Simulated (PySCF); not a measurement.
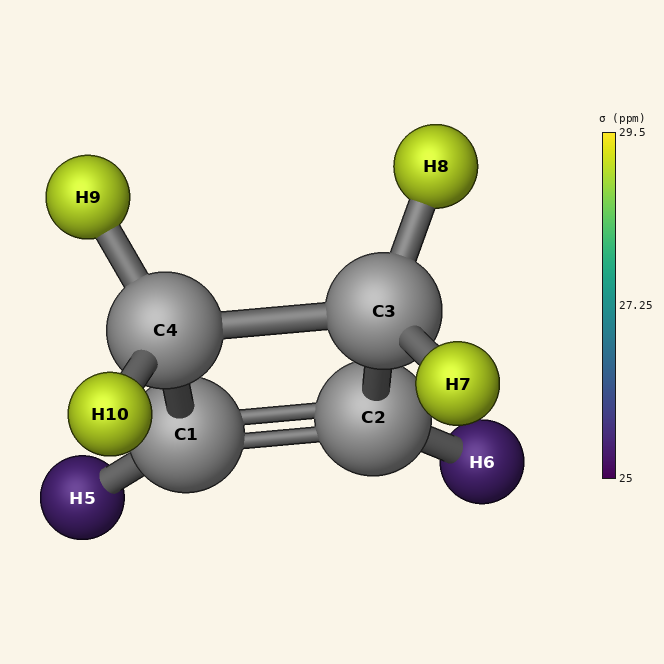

Atoms are coloured by their isotropic NMR shieldings (H only, the others grey). Computed geometry: GFN2-xTB optimisation. No frequency run is at hand to confirm it as a minimum. Level of theory: GIAO PBE0/pcSseg-1 NMR shielding, non-relativistic, gas phase (PySCF 2.14.0).

Which H atom is the most shielded (lowest chemical shift)?

Answer. H7, H8, H9, H10 (29.06 to 29.07 ppm).

Which H atom is the least shielded (highest chemical shift)?

Answer. H5, H6 (25.42 to 25.43 ppm).

How wide is the range of H shifts?

Answer. 3.65 ppm.

Give the isotropic NMR shieldings of the H atoms atom by atom.

```csv
atom,σ (ppm)
H5,25.43
H6,25.42
H7,29.06
H8,29.07
H9,29.06
H10,29.06
```

Timing: the PBE0/pcSseg-1 NMR shielding run behind this (10 atoms in its input) took 4.7 s of wall time on one thread of Intel Xeon Platinum 8488C, with a peak memory of 0.45 GiB. The host was shared with other jobs.
